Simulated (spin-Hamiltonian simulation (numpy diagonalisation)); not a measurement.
# Trapped hydrogen: spin levels against field

Levels of a spin Hamiltonian for a trapped hydrogen atom with the field along z. Spin S = 1/2; g = 2.0037; A(¹H) = 1466, 1462 and 1464 MHz along x, y and z.

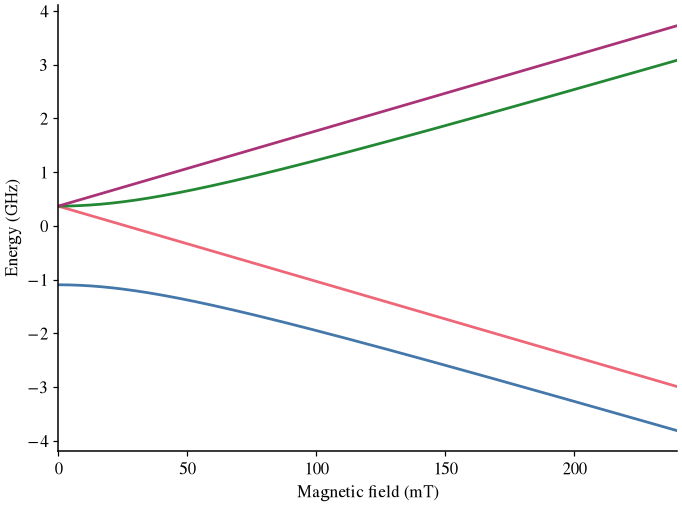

The diagram has 4 levels: 2S + 1 = 2 for the electron spin times 2I + 1 = 2 for the ¹H nucleus. At zero field they fall into four groups between 0 and 1460 MHz above the lowest. The splitting comes from the hyperfine coupling alone. Towards strong fields the slopes approach ±g μ_B/2h = ±14.0 GHz/T.

Values given without a source come from calculations.
